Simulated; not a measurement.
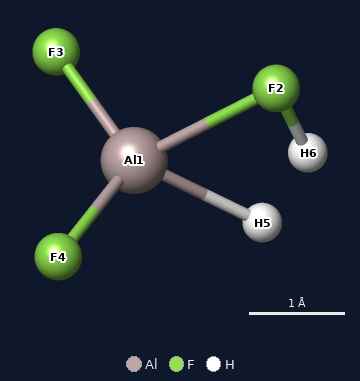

The starting structure (ball-and-stick view, seen at a tilt; atoms are numbered from 1 in the order of the input). Sticks mark near contacts. Bond lengths as drawn: Al–F 1.65 to 1.88 Å, Al–H 1.68 Å and F–H 1.08 Å.

## Run report: AlH2F3, molecular dynamics (part 1 of 5)

- system: AlH2F3
- method: RKS PBE0/def2-SVP

It belongs to a series of runs on one base structure; here: dynamics from the highest image of the converged band. Figures and captions count atoms from 1; the log counts them from 0 in places.

## Input file
```yaml
crystal:
  periodic: [false, false, false]
  atoms:
    - { symbol: Al, position_ang: [0.016172, -0.349625, -0.075336] }
    - { symbol: F, position_ang: [0.019402, -0.021294, 1.772681] }
    - { symbol: F, position_ang: [1.436192, 0.148292, -0.75664] }
    - { symbol: F, position_ang: [-1.434582, 0.079461, -0.738556] }
    - { symbol: H, position_ang: [0.055827, -1.854022, 0.668652] }
    - { symbol: H, position_ang: [0.042889, -1.086313, 1.600401] }
basis:
  gaussian: { orbitals: def2-SVP }
hamiltonian:
  xc: pbe0
md:
  timestep: 0.5
  n_steps: 200
  ensemble: nve
  temperature: 300.0
  initial_velocities: maxwell_boltzmann
  seed: 4567
```

Run on 1 thread of Intel Xeon (Granite Rapids), 32 GiB of memory available, shared host.

Run as:
```bash
dft run input.yaml --threads 1 --pin off --max-ram 2048MiB --backend cpu --events-out ev --progress --plain --runs-dir out
```

## The program's output
```
Engine: dft, x86_64-unknown-linux-gnu
Functional definition: PBE0
  parameter a = 0.25
  parameter kappa = 0.804
  parameter beta = 0.06672455060314922
  exchange = (1 - a)*pbe_x(kappa = kappa, mu = beta*pi^2/3) + a*exact_x
  correlation = pbe_c(beta = beta)
689 factors; integrals over basis functions are off by at most 3.8e-4 eV
mean field evaluation 1: about -14760.7314 eV, gradient 5.0e1 eV
mean field evaluation 2: about -14755.3690 eV, gradient 7.9e1 eV
mean field evaluation 4: about -14764.6156 eV, gradient 1.7e0 eV
mean field evaluation 8: about -14764.6401 eV, gradient 2.3e-2 eV
mean field -14764.64006647 eV, -542.5905146104 hartree, gradient 6.3e-6 eV, S^2 0.000000; 0 other end points of the search recorded, 0 dependent functions left out
the calculation of the forces begins
reference -14764.64009567 eV, -542.5905156835 hartree; 21, 21 occupied and 49, 49 virtual orbitals, 689 factors
md step     0: t =     0.00 fs  T =   300.0 K  F+E_penalty+E_count = -14764.64006647 eV  E_kin = 0.155112 eV  conserved = -14764.48495448 eV  (24 SCF iters)
these checks for a lower state are left out or cut short: starts, cluster_reference, orbital_swaps, neighbouring_geometries, increment
689 factors; integrals over basis functions are off by at most 3.7e-4 eV
mean field evaluation 16: about -14764.6145 eV, gradient 1.0e0 eV
mean field -14764.63722431 eV, -542.5904101629 hartree, gradient 8.4e-6 eV, S^2 0.000000; 0 other end points of the search recorded, 0 dependent functions left out
the calculation of the forces begins
reference -14764.63725351 eV, -542.5904112361 hartree; 21, 21 occupied and 49, 49 virtual orbitals, 689 factors
md step     1: t =     0.50 fs  T =   294.5 K  F+E_penalty+E_count = -14764.63722431 eV  E_kin = 0.152258 eV  conserved = -14764.48496582 eV  (26 SCF iters)
[... from here on the SCF iterations and repeated set-up lines of each step are left out, up to the last step ...]
md step     2: t =     1.00 fs  T =   277.5 K  F+E_penalty+E_count = -14764.62840621 eV  E_kin = 0.143483 eV  conserved = -14764.48492354 eV  (27 SCF iters)
md step     3: t =     1.50 fs  T =   250.7 K  F+E_penalty+E_count = -14764.61444023 eV  E_kin = 0.129618 eV  conserved = -14764.48482257 eV  (27 SCF iters)
md step     4: t =     2.00 fs  T =   217.4 K  F+E_penalty+E_count = -14764.59706398 eV  E_kin = 0.112393 eV  conserved = -14764.48467084 eV  (27 SCF iters)
md step     5: t =     2.50 fs  T =   182.3 K  F+E_penalty+E_count = -14764.57876994 eV  E_kin = 0.094275 eV  conserved = -14764.48449523 eV  (27 SCF iters)
md step     6: t =     3.00 fs  T =   150.9 K  F+E_penalty+E_count = -14764.56236765 eV  E_kin = 0.078028 eV  conserved = -14764.48433987 eV  (27 SCF iters)
md step     7: t =     3.50 fs  T =   127.7 K  F+E_penalty+E_count = -14764.55030114 eV  E_kin = 0.066049 eV  conserved = -14764.48425223 eV  (22 SCF iters)
md step     8: t =     4.00 fs  T =   115.4 K  F+E_penalty+E_count = -14764.54393579 eV  E_kin = 0.059675 eV  conserved = -14764.48426090 eV  (22 SCF iters)
md step     9: t =     4.50 fs  T =   113.7 K  F+E_penalty+E_count = -14764.54313780 eV  E_kin = 0.058779 eV  conserved = -14764.48435919 eV  (28 SCF iters)
md step    10: t =     5.00 fs  T =   119.7 K  F+E_penalty+E_count = -14764.54637823 eV  E_kin = 0.061871 eV  conserved = -14764.48450743 eV  (28 SCF iters)
md step    11: t =     5.50 fs  T =   128.9 K  F+E_penalty+E_count = -14764.55132500 eV  E_kin = 0.066671 eV  conserved = -14764.48465380 eV  (26 SCF iters)
md step    12: t =     6.00 fs  T =   137.1 K  F+E_penalty+E_count = -14764.55563145 eV  E_kin = 0.070875 eV  conserved = -14764.48475664 eV  (26 SCF iters)
md step    13: t =     6.50 fs  T =   140.8 K  F+E_penalty+E_count = -14764.55758499 eV  E_kin = 0.072789 eV  conserved = -14764.48479617 eV  (27 SCF iters)
md step    14: t =     7.00 fs  T =   138.6 K  F+E_penalty+E_count = -14764.55642767 eV  E_kin = 0.071652 eV  conserved = -14764.48477520 eV  (27 SCF iters)
md step    15: t =     7.50 fs  T =   130.8 K  F+E_penalty+E_count = -14764.55234592 eV  E_kin = 0.067637 eV  conserved = -14764.48470940 eV  (26 SCF iters)
md step    16: t =     8.00 fs  T =   119.2 K  F+E_penalty+E_count = -14764.54625099 eV  E_kin = 0.061632 eV  conserved = -14764.48461877 eV  (26 SCF iters)
md step    17: t =     8.50 fs  T =   106.3 K  F+E_penalty+E_count = -14764.53947873 eV  E_kin = 0.054957 eV  conserved = -14764.48452191 eV  (26 SCF iters)
md step    18: t =     9.00 fs  T =    94.9 K  F+E_penalty+E_count = -14764.53349827 eV  E_kin = 0.049065 eV  conserved = -14764.48443372 eV  (24 SCF iters)
md step    19: t =     9.50 fs  T =    87.6 K  F+E_penalty+E_count = -14764.52967128 eV  E_kin = 0.045306 eV  conserved = -14764.48436495 eV  (27 SCF iters)
md step    20: t =    10.00 fs  T =    86.5 K  F+E_penalty+E_count = -14764.52907207 eV  E_kin = 0.044749 eV  conserved = -14764.48432278 eV  (28 SCF iters)
md step    21: t =    10.50 fs  T =    92.9 K  F+E_penalty+E_count = -14764.53236481 eV  E_kin = 0.048053 eV  conserved = -14764.48431132 eV  (21 SCF iters)
md step    22: t =    11.00 fs  T =   107.1 K  F+E_penalty+E_count = -14764.53973109 eV  E_kin = 0.055399 eV  conserved = -14764.48433197 eV  (22 SCF iters)
md step    23: t =    11.50 fs  T =   128.5 K  F+E_penalty+E_count = -14764.55084428 eV  E_kin = 0.066461 eV  conserved = -14764.48438349 eV  (22 SCF iters)
md step    24: t =    12.00 fs  T =   155.6 K  F+E_penalty+E_count = -14764.56488924 eV  E_kin = 0.080428 eV  conserved = -14764.48446156 eV  (23 SCF iters)
md step    25: t =    12.50 fs  T =   185.8 K  F+E_penalty+E_count = -14764.58063052 eV  E_kin = 0.096071 eV  conserved = -14764.48455926 eV  (28 SCF iters)
md step    26: t =    13.00 fs  T =   216.3 K  F+E_penalty+E_count = -14764.59652774 eV  E_kin = 0.111861 eV  conserved = -14764.48466661 eV  (27 SCF iters)
md step    27: t =    13.50 fs  T =   243.9 K  F+E_penalty+E_count = -14764.61089742 eV  E_kin = 0.126126 eV  conserved = -14764.48477132 eV  (28 SCF iters)
md step    28: t =    14.00 fs  T =   265.5 K  F+E_penalty+E_count = -14764.62211048 eV  E_kin = 0.137251 eV  conserved = -14764.48485990 eV  (28 SCF iters)
md step    29: t =    14.50 fs  T =   278.3 K  F+E_penalty+E_count = -14764.62880728 eV  E_kin = 0.143888 eV  conserved = -14764.48491935 eV  (29 SCF iters)
md step    30: t =    15.00 fs  T =   280.8 K  F+E_penalty+E_count = -14764.63010273 eV  E_kin = 0.145163 eV  conserved = -14764.48493928 eV  (28 SCF iters)
md step    31: t =    15.50 fs  T =   272.4 K  F+E_penalty+E_count = -14764.62574765 eV  E_kin = 0.140834 eV  conserved = -14764.48491405 eV  (29 SCF iters)
md step    32: t =    16.00 fs  T =   254.1 K  F+E_penalty+E_count = -14764.61621418 eV  E_kin = 0.131370 eV  conserved = -14764.48484440 eV  (28 SCF iters)
md step    33: t =    16.50 fs  T =   228.1 K  F+E_penalty+E_count = -14764.60268080 eV  E_kin = 0.117943 eV  conserved = -14764.48473731 eV  (26 SCF iters)
md step    34: t =    17.00 fs  T =   197.9 K  F+E_penalty+E_count = -14764.58691258 eV  E_kin = 0.102306 eV  conserved = -14764.48460614 eV  (28 SCF iters)
md step    35: t =    17.50 fs  T =   167.4 K  F+E_penalty+E_count = -14764.57104578 eV  E_kin = 0.086577 eV  conserved = -14764.48446829 eV  (28 SCF iters)
md step    36: t =    18.00 fs  T =   141.1 K  F+E_penalty+E_count = -14764.55730634 eV  E_kin = 0.072963 eV  conserved = -14764.48434300 eV  (28 SCF iters)
md step    37: t =    18.50 fs  T =   122.7 K  F+E_penalty+E_count = -14764.54770129 eV  E_kin = 0.063453 eV  conserved = -14764.48424840 eV  (23 SCF iters)
md step    38: t =    19.00 fs  T =   115.1 K  F+E_penalty+E_count = -14764.54373137 eV  E_kin = 0.059533 eV  conserved = -14764.48419819 eV  (28 SCF iters)
md step    39: t =    19.50 fs  T =   119.9 K  F+E_penalty+E_count = -14764.54617737 eV  E_kin = 0.061979 eV  conserved = -14764.48419851 eV  (27 SCF iters)
md step    40: t =    20.00 fs  T =   136.9 K  F+E_penalty+E_count = -14764.55500760 eV  E_kin = 0.070761 eV  conserved = -14764.48424664 eV  (28 SCF iters)
md step    41: t =    20.50 fs  T =   164.6 K  F+E_penalty+E_count = -14764.56943111 eV  E_kin = 0.085102 eV  conserved = -14764.48432937 eV  (28 SCF iters)
md step    42: t =    21.00 fs  T =   200.5 K  F+E_penalty+E_count = -14764.58809739 eV  E_kin = 0.103669 eV  conserved = -14764.48442831 eV  (28 SCF iters)
md step    43: t =    21.50 fs  T =   241.5 K  F+E_penalty+E_count = -14764.60939097 eV  E_kin = 0.124868 eV  conserved = -14764.48452281 eV  (28 SCF iters)
md step    44: t =    22.00 fs  T =   284.6 K  F+E_penalty+E_count = -14764.63175698 eV  E_kin = 0.147161 eV  conserved = -14764.48459562 eV  (28 SCF iters)
md step    45: t =    22.50 fs  T =   327.5 K  F+E_penalty+E_count = -14764.65397627 eV  E_kin = 0.169339 eV  conserved = -14764.48463697 eV  (29 SCF iters)
md step    46: t =    23.00 fs  T =   368.8 K  F+E_penalty+E_count = -14764.67532719 eV  E_kin = 0.190681 eV  conserved = -14764.48464659 eV  (28 SCF iters)
md step    47: t =    23.50 fs  T =   408.0 K  F+E_penalty+E_count = -14764.69560443 eV  E_kin = 0.210971 eV  conserved = -14764.48463295 eV  (29 SCF iters)
md step    48: t =    24.00 fs  T =   445.6 K  F+E_penalty+E_count = -14764.71500456 eV  E_kin = 0.230394 eV  conserved = -14764.48461025 eV  (29 SCF iters)
md step    49: t =    24.50 fs  T =   482.2 K  F+E_penalty+E_count = -14764.73392475 eV  E_kin = 0.249332 eV  conserved = -14764.48459320 eV  (29 SCF iters)
md step    50: t =    25.00 fs  T =   518.6 K  F+E_penalty+E_count = -14764.75275328 eV  E_kin = 0.268163 eV  conserved = -14764.48459052 eV  (29 SCF iters)
md step    51: t =    25.50 fs  T =   555.4 K  F+E_penalty+E_count = -14764.77175260 eV  E_kin = 0.287155 eV  conserved = -14764.48459737 eV  (28 SCF iters)
md step    52: t =    26.00 fs  T =   592.9 K  F+E_penalty+E_count = -14764.79113380 eV  E_kin = 0.306540 eV  conserved = -14764.48459330 eV  (29 SCF iters)
md step    53: t =    26.50 fs  T =   632.1 K  F+E_penalty+E_count = -14764.81134543 eV  E_kin = 0.326795 eV  conserved = -14764.48455011 eV  (29 SCF iters)
md step    54: t =    27.00 fs  T =   675.0 K  F+E_penalty+E_count = -14764.83344125 eV  E_kin = 0.348986 eV  conserved = -14764.48445524 eV  (25 SCF iters)
md step    55: t =    27.50 fs  T =   725.0 K  F+E_penalty+E_count = -14764.85918640 eV  E_kin = 0.374849 eV  conserved = -14764.48433775 eV  (28 SCF iters)
md step    56: t =    28.00 fs  T =   785.8 K  F+E_penalty+E_count = -14764.89053711 eV  E_kin = 0.406265 eV  conserved = -14764.48427166 eV  (27 SCF iters)
md step    57: t =    28.50 fs  T =   859.1 K  F+E_penalty+E_count = -14764.92850661 eV  E_kin = 0.444177 eV  conserved = -14764.48433007 eV  (28 SCF iters)
md step    58: t =    29.00 fs  T =   943.0 K  F+E_penalty+E_count = -14764.97210892 eV  E_kin = 0.487590 eV  conserved = -14764.48451902 eV  (28 SCF iters)
md step    59: t =    29.50 fs  T =  1032.0 K  F+E_penalty+E_count = -14765.01832434 eV  E_kin = 0.533566 eV  conserved = -14764.48475790 eV  (27 SCF iters)
md step    60: t =    30.00 fs  T =  1118.7 K  F+E_penalty+E_count = -14765.06334111 eV  E_kin = 0.578407 eV  conserved = -14764.48493410 eV  (28 SCF iters)
md step    61: t =    30.50 fs  T =  1197.8 K  F+E_penalty+E_count = -14765.10427819 eV  E_kin = 0.619300 eV  conserved = -14764.48497785 eV  (27 SCF iters)
md step    62: t =    31.00 fs  T =  1267.6 K  F+E_penalty+E_count = -14765.14028719 eV  E_kin = 0.655394 eV  conserved = -14764.48489327 eV  (27 SCF iters)
md step    63: t =    31.50 fs  T =  1330.3 K  F+E_penalty+E_count = -14765.17253654 eV  E_kin = 0.687797 eV  conserved = -14764.48473925 eV  (27 SCF iters)
md step    64: t =    32.00 fs  T =  1390.1 K  F+E_penalty+E_count = -14765.20332481 eV  E_kin = 0.718731 eV  conserved = -14764.48459332 eV  (26 SCF iters)
md step    65: t =    32.50 fs  T =  1451.2 K  F+E_penalty+E_count = -14765.23486607 eV  E_kin = 0.750342 eV  conserved = -14764.48452412 eV  (26 SCF iters)
md step    66: t =    33.00 fs  T =  1515.6 K  F+E_penalty+E_count = -14765.26820150 eV  E_kin = 0.783627 eV  conserved = -14764.48457431 eV  (26 SCF iters)
md step    67: t =    33.50 fs  T =  1581.7 K  F+E_penalty+E_count = -14765.30253385 eV  E_kin = 0.817787 eV  conserved = -14764.48474636 eV  (27 SCF iters)
md step    68: t =    34.00 fs  T =  1644.4 K  F+E_penalty+E_count = -14765.33521627 eV  E_kin = 0.850226 eV  conserved = -14764.48499053 eV  (27 SCF iters)
md step    69: t =    34.50 fs  T =  1696.9 K  F+E_penalty+E_count = -14765.36258862 eV  E_kin = 0.877390 eV  conserved = -14764.48519844 eV  (27 SCF iters)
md step    70: t =    35.00 fs  T =  1733.8 K  F+E_penalty+E_count = -14765.38167112 eV  E_kin = 0.896432 eV  conserved = -14764.48523863 eV  (27 SCF iters)
md step    71: t =    35.50 fs  T =  1754.4 K  F+E_penalty+E_count = -14765.39212171 eV  E_kin = 0.907075 eV  conserved = -14764.48504636 eV  (26 SCF iters)
md step    72: t =    36.00 fs  T =  1764.6 K  F+E_penalty+E_count = -14765.39707177 eV  E_kin = 0.912346 eV  conserved = -14764.48472567 eV  (27 SCF iters)
md step    73: t =    36.50 fs  T =  1773.4 K  F+E_penalty+E_count = -14765.40144018 eV  E_kin = 0.916916 eV  conserved = -14764.48452447 eV  (23 SCF iters)
md step    74: t =    37.00 fs  T =  1786.4 K  F+E_penalty+E_count = -14765.40824875 eV  E_kin = 0.923626 eV  conserved = -14764.48462264 eV  (27 SCF iters)
md step    75: t =    37.50 fs  T =  1800.8 K  F+E_penalty+E_count = -14765.41603037 eV  E_kin = 0.931090 eV  conserved = -14764.48494027 eV  (28 SCF iters)
md step    76: t =    38.00 fs  T =  1807.9 K  F+E_penalty+E_count = -14765.41999936 eV  E_kin = 0.934780 eV  conserved = -14764.48521888 eV  (27 SCF iters)
md step    77: t =    38.50 fs  T =  1799.8 K  F+E_penalty+E_count = -14765.41585675 eV  E_kin = 0.930591 eV  conserved = -14764.48526598 eV  (27 SCF iters)
md step    78: t =    39.00 fs  T =  1774.8 K  F+E_penalty+E_count = -14765.40273896 eV  E_kin = 0.917659 eV  conserved = -14764.48507950 eV  (27 SCF iters)
md step    79: t =    39.50 fs  T =  1738.0 K  F+E_penalty+E_count = -14765.38339853 eV  E_kin = 0.898614 eV  conserved = -14764.48478490 eV  (27 SCF iters)
md step    80: t =    40.00 fs  T =  1697.8 K  F+E_penalty+E_count = -14765.36235985 eV  E_kin = 0.877833 eV  conserved = -14764.48452647 eV  (27 SCF iters)
md step    81: t =    40.50 fs  T =  1661.9 K  F+E_penalty+E_count = -14765.34366392 eV  E_kin = 0.859261 eV  conserved = -14764.48440286 eV  (28 SCF iters)
md step    82: t =    41.00 fs  T =  1634.0 K  F+E_penalty+E_count = -14765.32926896 eV  E_kin = 0.844821 eV  conserved = -14764.48444844 eV  (28 SCF iters)
md step    83: t =    41.50 fs  T =  1612.8 K  F+E_penalty+E_count = -14765.31848973 eV  E_kin = 0.833861 eV  conserved = -14764.48462920 eV  (28 SCF iters)
md step    84: t =    42.00 fs  T =  1593.2 K  F+E_penalty+E_count = -14765.30857073 eV  E_kin = 0.823729 eV  conserved = -14764.48484171 eV  (27 SCF iters)
md step    85: t =    42.50 fs  T =  1569.4 K  F+E_penalty+E_count = -14765.29636903 eV  E_kin = 0.811436 eV  conserved = -14764.48493259 eV  (28 SCF iters)
md step    86: t =    43.00 fs  T =  1539.5 K  F+E_penalty+E_count = -14765.28073512 eV  E_kin = 0.795960 eV  conserved = -14764.48477555 eV  (27 SCF iters)
md step    87: t =    43.50 fs  T =  1508.4 K  F+E_penalty+E_count = -14765.26432712 eV  E_kin = 0.779927 eV  conserved = -14764.48440021 eV  (26 SCF iters)
md step    88: t =    44.00 fs  T =  1487.2 K  F+E_penalty+E_count = -14765.25298801 eV  E_kin = 0.768942 eV  conserved = -14764.48404602 eV  (28 SCF iters)
md step    89: t =    44.50 fs  T =  1485.6 K  F+E_penalty+E_count = -14765.25208344 eV  E_kin = 0.768090 eV  conserved = -14764.48399332 eV  (27 SCF iters)
md step    90: t =    45.00 fs  T =  1504.9 K  F+E_penalty+E_count = -14765.26239874 eV  E_kin = 0.778118 eV  conserved = -14764.48428032 eV  (25 SCF iters)
md step    91: t =    45.50 fs  T =  1537.5 K  F+E_penalty+E_count = -14765.27959313 eV  E_kin = 0.794932 eV  conserved = -14764.48466066 eV  (27 SCF iters)
md step    92: t =    46.00 fs  T =  1572.3 K  F+E_penalty+E_count = -14765.29779171 eV  E_kin = 0.812930 eV  conserved = -14764.48486188 eV  (28 SCF iters)
md step    93: t =    46.50 fs  T =  1603.1 K  F+E_penalty+E_count = -14765.31369596 eV  E_kin = 0.828891 eV  conserved = -14764.48480523 eV  (27 SCF iters)
md step    94: t =    47.00 fs  T =  1631.1 K  F+E_penalty+E_count = -14765.32793262 eV  E_kin = 0.843337 eV  conserved = -14764.48459540 eV  (28 SCF iters)
md step    95: t =    47.50 fs  T =  1661.8 K  F+E_penalty+E_count = -14765.34359248 eV  E_kin = 0.859200 eV  conserved = -14764.48439257 eV  (27 SCF iters)
md step    96: t =    48.00 fs  T =  1700.9 K  F+E_penalty+E_count = -14765.36376732 eV  E_kin = 0.879448 eV  conserved = -14764.48431888 eV  (26 SCF iters)
md step    97: t =    48.50 fs  T =  1750.6 K  F+E_penalty+E_count = -14765.38958012 eV  E_kin = 0.905154 eV  conserved = -14764.48442661 eV  (27 SCF iters)
md step    98: t =    49.00 fs  T =  1807.6 K  F+E_penalty+E_count = -14765.41931565 eV  E_kin = 0.934621 eV  conserved = -14764.48469448 eV  (27 SCF iters)
md step    99: t =    49.50 fs  T =  1864.0 K  F+E_penalty+E_count = -14765.44877229 eV  E_kin = 0.963745 eV  conserved = -14764.48502724 eV  (27 SCF iters)
md step   100: t =    50.00 fs  T =  1910.0 K  F+E_penalty+E_count = -14765.47281769 eV  E_kin = 0.987549 eV  conserved = -14764.48526865 eV  (27 SCF iters)
md step   101: t =    50.50 fs  T =  1939.1 K  F+E_penalty+E_count = -14765.48785077 eV  E_kin = 1.002587 eV  conserved = -14764.48526328 eV  (27 SCF iters)
md step   102: t =    51.00 fs  T =  1951.7 K  F+E_penalty+E_count = -14765.49410789 eV  E_kin = 1.009124 eV  conserved = -14764.48498371 eV  (27 SCF iters)
md step   103: t =    51.50 fs  T =  1955.9 K  F+E_penalty+E_count = -14765.49591421 eV  E_kin = 1.011291 eV  conserved = -14764.48462338 eV  (27 SCF iters)
md step   104: t =    52.00 fs  T =  1961.5 K  F+E_penalty+E_count = -14765.49866382 eV  E_kin = 1.014175 eV  conserved = -14764.48448845 eV  (27 SCF iters)
md step   105: t =    52.50 fs  T =  1972.0 K  F+E_penalty+E_count = -14765.50432732 eV  E_kin = 1.019629 eV  conserved = -14764.48469870 eV  (27 SCF iters)
md step   106: t =    53.00 fs  T =  1981.8 K  F+E_penalty+E_count = -14765.50972487 eV  E_kin = 1.024669 eV  conserved = -14764.48505634 eV  (27 SCF iters)
md step   107: t =    53.50 fs  T =  1980.8 K  F+E_penalty+E_count = -14765.50939129 eV  E_kin = 1.024129 eV  conserved = -14764.48526184 eV  (26 SCF iters)
md step   108: t =    54.00 fs  T =  1962.8 K  F+E_penalty+E_count = -14765.50002956 eV  E_kin = 1.014845 eV  conserved = -14764.48518414 eV  (27 SCF iters)
md step   109: t =    54.50 fs  T =  1929.7 K  F+E_penalty+E_count = -14765.48262056 eV  E_kin = 0.997718 eV  conserved = -14764.48490289 eV  (23 SCF iters)
md step   110: t =    55.00 fs  T =  1889.2 K  F+E_penalty+E_count = -14765.46136618 eV  E_kin = 0.976780 eV  conserved = -14764.48458595 eV  (28 SCF iters)
md step   111: t =    55.50 fs  T =  1850.5 K  F+E_penalty+E_count = -14765.44114100 eV  E_kin = 0.956764 eV  conserved = -14764.48437712 eV  (28 SCF iters)
md step   112: t =    56.00 fs  T =  1819.7 K  F+E_penalty+E_count = -14765.42519525 eV  E_kin = 0.940844 eV  conserved = -14764.48435109 eV  (27 SCF iters)
md step   113: t =    56.50 fs  T =  1797.6 K  F+E_penalty+E_count = -14765.41392291 eV  E_kin = 0.929416 eV  conserved = -14764.48450673 eV  (28 SCF iters)
```

Cost: the PBE0/def2-SVP dynamics run behind this (6 atoms in its input) took 3.6 min of wall time on one thread of Intel Xeon 6975P-C (Granite Rapids). The machine was shared, so the time is rough. The program was a development build.
